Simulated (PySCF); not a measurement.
## C₃H₃O₂Ra (charge +1): single-point calculation

System: C₃H₃O₂Ra, charge +1.
Method: RKS BP86, Ra CRENBL with ECP78, O def2-SVP, C def2-SVP, H def2-SVP; non-relativistic Hamiltonian with a scalar-relativistic core potential; density fitting (PySCF 2.14.0).

It belongs to a series of runs on one base structure; here: finer grid at the relaxed geometry.

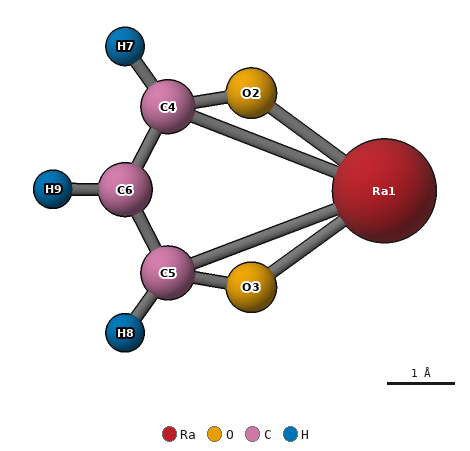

The structure as given in the input (ball-and-stick view, seen on its broad side; atoms are numbered from 1 in the order of the input). Sticks mark near contacts. Bond lengths as drawn: C–C 1.41 Å, C–H 1.10 to 1.12 Å, C–O 1.29 Å, C–Ra 3.52 Å and O–Ra 2.50 Å.

## Input file
```python
mol = gto.M(atom='''
Ra     0.00000    -0.00000    -0.41739
O      1.46494    -0.00000     1.60437
O     -1.46494     0.00000     1.60437
C      1.25447    -0.00000     2.87272
C     -1.25447     0.00000     2.87272
C     -0.00000     0.00000     3.52056
H      2.16121    -0.00000     3.52320
H     -2.16121     0.00000     3.52320
H      0.00000    -0.00000     4.62076''',
    basis={'Ra': 'CRENBL', 'O': 'def2-SVP', 'C': 'def2-SVP', 'H': 'def2-SVP'},
    ecp={'Ra': 'CRENBL'},
    charge=1, spin=0)
mf = dft.RKS(mol, xc='B88,P86')
mf.grids.atom_grid = (75, 302)  # f atoms: at least (60, 302), unpruned
mf = mf.density_fit()  # Ra AutoAux, O def2-universal-JKFIT, C def2-universal-JKFIT, H def2-universal-JKFIT
mf.conv_tol = 1e-09; mf.max_cycle = 55
mf.kernel(dm0)
```

The script is an equivalent of the set-up of the self-consistent field. The run itself was carried out by a driver, which started from the orbitals of the step before it where there was one and computed the further properties.

Launched with:
```bash
OMP_NUM_THREADS=2 python <driver script>
```

## Log
```
init E= -290.398097957778
  HOMO = -0.342675176014517  LUMO = -0.225297134586352  gap/eV = 3.19402
cycle= 1 E= -290.398098247905  delta_E= -2.9e-07  |g|= 0.000451  |ddm|= 0.00374
  HOMO = -0.342697300884566  LUMO = -0.22531893096259  gap/eV = 3.19403
cycle= 2 E= -290.39809802588  delta_E= 2.22e-07  |g|= 0.00113  |ddm|= 0.00326
  HOMO = -0.342679447995663  LUMO = -0.225300517931988  gap/eV = 3.19404
cycle= 3 E= -290.398098281801  delta_E= -2.56e-07  |g|= 0.000126  |ddm|= 0.00222
  HOMO = -0.34267370231114  LUMO = -0.225296385360248  gap/eV = 3.19400
cycle= 4 E= -290.398098284355  delta_E= -2.55e-09  |g|= 6.63e-05  |ddm|= 0.000235
  HOMO = -0.342675638780172  LUMO = -0.225297972121284  gap/eV = 3.19401
cycle= 5 E= -290.39809828545  delta_E= -1.1e-09  |g|= 1.71e-05  |ddm|= 0.000116
  HOMO = -0.3426771410252  LUMO = -0.225299179890084  gap/eV = 3.19402
cycle= 6 E= -290.398098285529  delta_E= -7.89e-11  |g|= 2.15e-06  |ddm|= 3.47e-05
  HOMO = -0.342676621330358  LUMO = -0.225298798031084  gap/eV = 3.19401
Extra cycle  E= -290.398098285527  delta_E= 2.33e-12  |g|= 4.11e-06  |ddm|= 8.59e-06
converged SCF energy = -290.398098285527
```

## Results in brief

| quantity | value |
| --- | --- |
| outcome | converged |
| total energy | −290.398098 hartree |
| HOMO | −9.32 eV |
| LUMO | −6.13 eV |
| largest force (length of the vector) | 0.005 eV/Å |
| hardware | 2 threads of Arm Neoverse V2, 24 GiB of memory available, shared host |
| wall time | 17 s (CPU time 34 s) |
| peak memory | 1.4 GiB |
